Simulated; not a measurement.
**Ta₂PtN₄: density, localisation and related maps**

The calculation's input:

```
crystal:
  lattice:
    - [5.2352396966, 0.0, 0.0]
    - [0.0, 5.2352396966, 0.0]
    - [0.0, 0.0, 2.736478073]
  atoms:
    - { symbol: Ta, position: [0.5, 0.0, 0.5] }
    - { symbol: Ta, position: [0.0, 0.5, 0.5] }
    - { symbol: Pt, position: [0.0, 0.0, 0.0] }
    - { symbol: "N", position: [0.2657260847, 0.7342739153, 0.0] }
    - { symbol: "N", position: [0.2657260847, 0.2657260847, 0.0] }
    - { symbol: "N", position: [0.7342739153, 0.7342739153, 0.0] }
    - { symbol: "N", position: [0.7342739153, 0.2657260847, 0.0] }
kpoints:
  mp_grid: { grid: [4, 4, 8] }
hamiltonian:
  xc: r2scan
  dispersion: rvv10
scf:
  occupations: { method: fermi_dirac, width: 0.03 }
relax:
  f_tol: 0.01
  cell: {}
  max_steps: 120
output:
  write_density: true
  write_potential: true
  elf: true
  volumetric_format: npy
```

Command:

```sh
dft run input.yaml --threads 4 --pin off --max-ram 4608MiB --backend cpu --events-out ev --progress --plain --runs-dir out
```

Below, planes, directions and counts refer to the conventional cell (a = 5.25 Å, b = 5.25 Å, c = 2.74 Å, α = 90.00°, β = 90.00°, γ = 90.00°).

The fields are those of the run's last geometry, not of the input's.

Space group P4/mmm; a cell that goes back to a database of computed crystals (as listed there, or changed since), not necessarily the ambient phase; started from the K2PdCl4-123 prototype, which need not be the ambient phase.

These are results of DFT, r2SCAN+rVV10, plane waves, PAW, not measurements.

The density is the valence pseudo-density of a PAW calculation; it isn't the true density close to the nuclei.

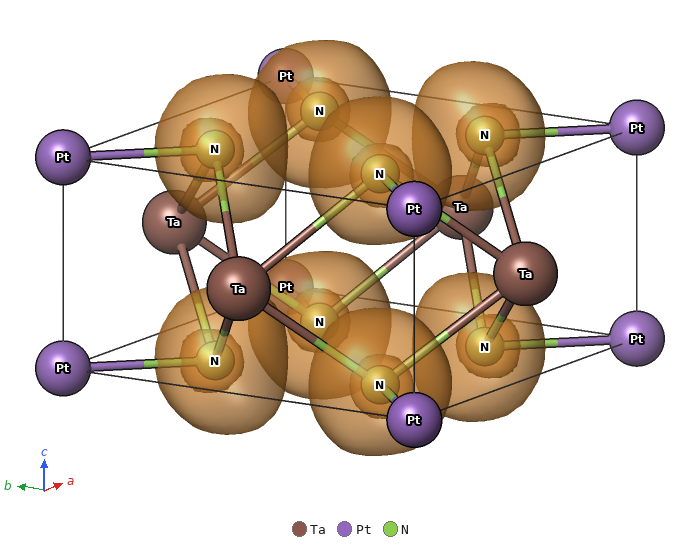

Figure 1. Isosurface of the ELF at 0.65 (orange), seen at an oblique angle. Core shells and regions of very low density are left out. Sticks mark near contacts.

Question: Where are the electrons localised?

Answer: The ELF exceeds this value in four regions wrapped around N (the valence shell of each), counted in one cell of 7 atoms. Regions shared between cells count once. Along the contacts the grid gives the following. Pt–N (1.97 Å): the ELF peaks at about 0.80 in the valence shell of N, 0.6 Å from its nucleus, and is about 0.30 at the midpoint. Ta–N (2.31 Å): the ELF peaks at about 0.85 in the valence shell of N, 0.7 Å from its nucleus, and is about 0.20 at the midpoint: no shared electron pair shows on this line.

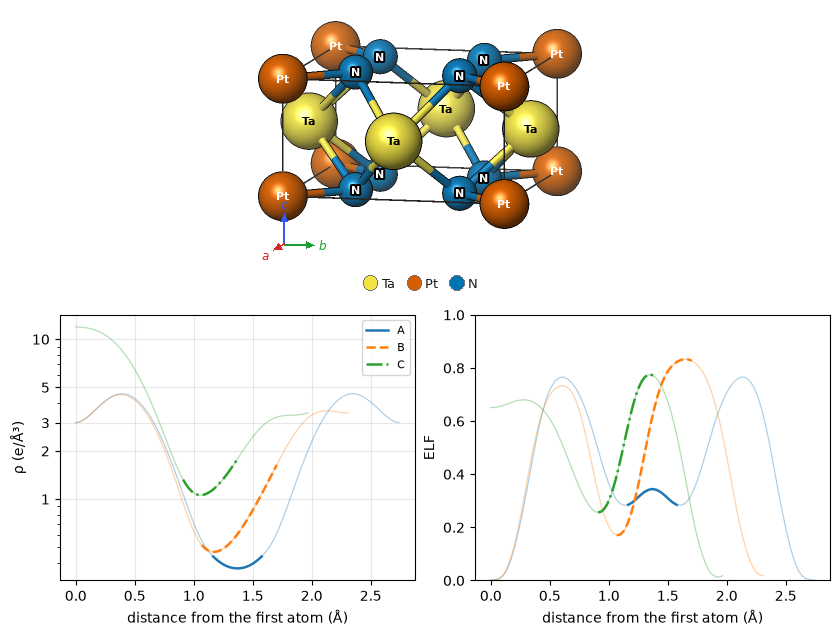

Figure 2. Valence charge density (pseudo) and ELF along straight lines between neighbouring atoms. Thin, pale parts lie inside the atomic spheres. The structure is drawn too.

Question: Which curve belongs to which contact (Pt–N, Ta–N and Ta–Ta)? The first atom named is at distance zero.

Answer: Curve A: Ta–Ta (2.74 Å): the density is about 0.37 e/Å³ at the midpoint; the ELF is about 0.35 at the midpoint. Curve B: Ta–N (2.31 Å): the density is about 0.47 e/Å³ at the midpoint; the ELF peaks at about 0.85 in the valence shell of N, 0.7 Å from its nucleus, and is about 0.20 at the midpoint: no localised pair shows between them. Curve C: Pt–N (1.97 Å): ρ at the midpoint is about 1.1 e/Å³; the ELF peaks at about 0.80 in the valence shell of N, 0.6 Å from its nucleus, and is about 0.30 at the midpoint.

The r2SCAN+rVV10 relaxation behind this (7 atoms in its input) took 48 s of wall time on 4 threads of Intel Xeon at 2.5 GHz (Skylake/Cascade Lake), with a peak memory of 0.76 GiB. The host was shared with other jobs. The program was a development build.
